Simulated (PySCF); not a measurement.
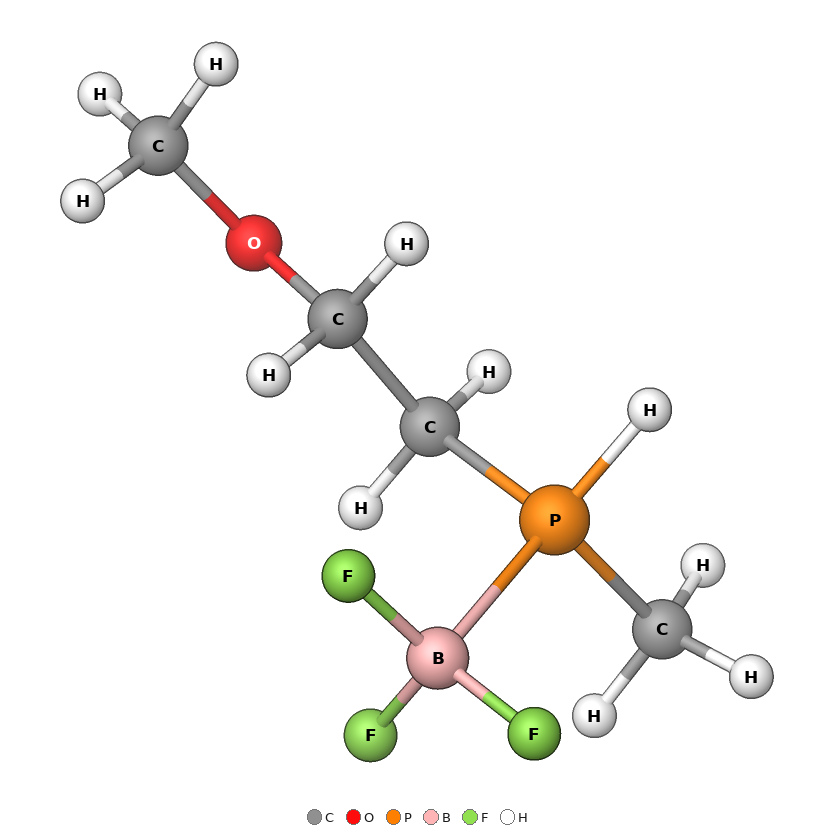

Computed geometry: GFN2-xTB optimisation. No frequency run is at hand to confirm it as a minimum. Level of theory: PBE0/pcSseg-1, gas phase (PySCF 2.14.0).

Q: Estimate the HOMO energy (Kohn–Sham orbital).

A: −7.72 eV.

Q: Give the dipole moment at this level.

A: 5.20 D.

Q: Give the HOMO–LUMO gap at this level.

A: 7.91 eV.

The geometry is semi-empirical. Around B, P such bond lengths and angles can be off by a tenth of an ångström or more and by several degrees, and values that hang on the shape move with them.

The PBE0/pcSseg-1 NMR shielding run behind this (21 atoms in its input) took 2.7 min of wall time on one thread (processor not recorded).
